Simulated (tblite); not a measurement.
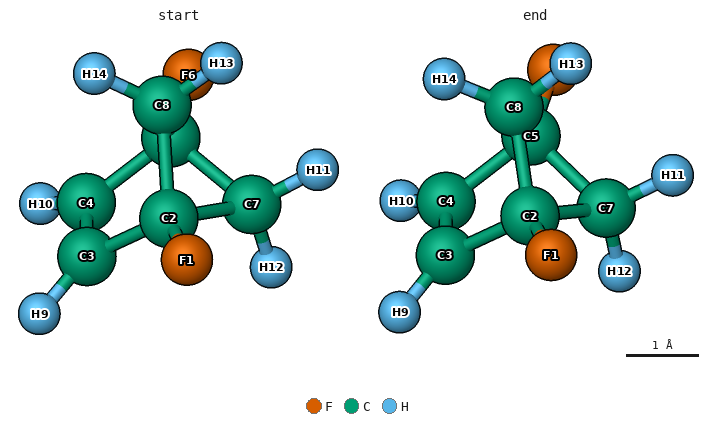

The structure of C6H6F2 before (left) and after (right) a relaxation, at one scale.

Style: ball-and-stick. Shown from a free direction.

All numbers below come from GFN2-xTB geometry optimisation, gas phase in tblite. 

Describe what moved and what it gained.

After 21 geometry steps the energy has fallen by 34.0 kJ/mol. The largest move after the best rigid fit is that of H12, 0.14 Å. By element the largest moves are H 0.14 Å, F 0.14 Å, C 0.08 Å. Some distances before and after: C2–C7 1.586 → 1.545 Å, C2–C3 1.483 → 1.522 Å, C5–C7 1.572 → 1.545 Å, C5–F6 1.330 → 1.356 Å. Bond angles that change, for instance: C7–C2–C8 82.3° → 87.6°, C4–C5–C8 105.5° → 101.1°, C4–C5–C7 105.4° → 101.1°.

Cost: the GFN2-xTB geometry optimisation behind this (14 atoms in its input) needed 0.09 s (wall time) on one thread of Arm Neoverse V2, with a peak memory of 0.18 GiB. The host was shared, so the time is rough.
